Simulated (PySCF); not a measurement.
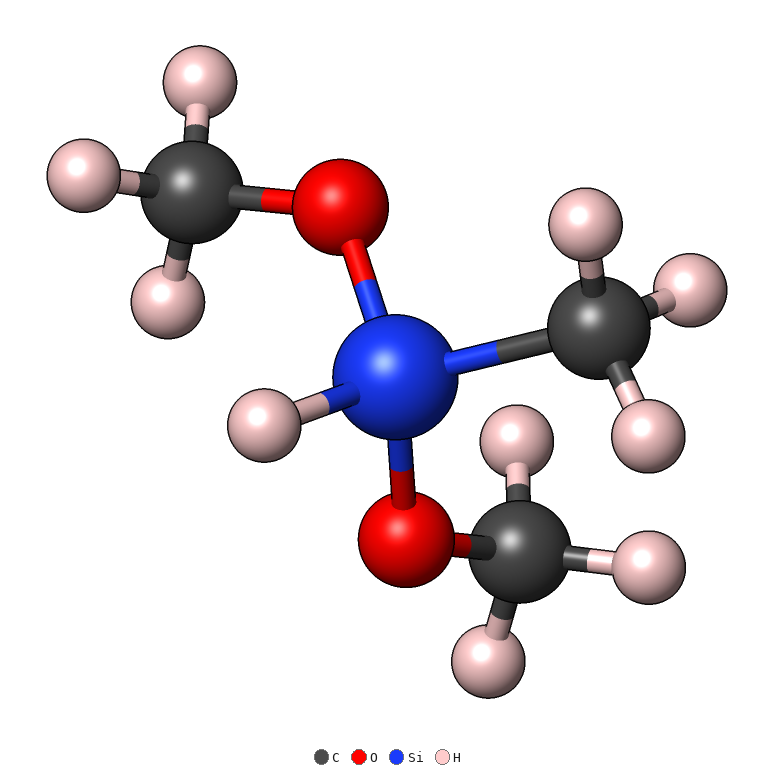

Simulated data, not a measurement (program: PySCF).

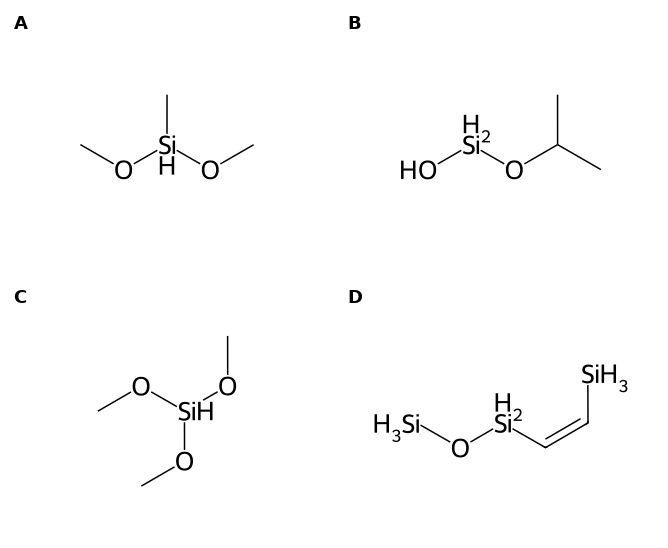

The first picture shows one of the molecules drawn in the second. Which?

Answer. A, `CO[SiH](C)OC`.

Timing: 4 timed runs behind this (inputs of 16 to 17 atoms) took 52 s to 2.5 min of wall time each, on one thread (processor not recorded).
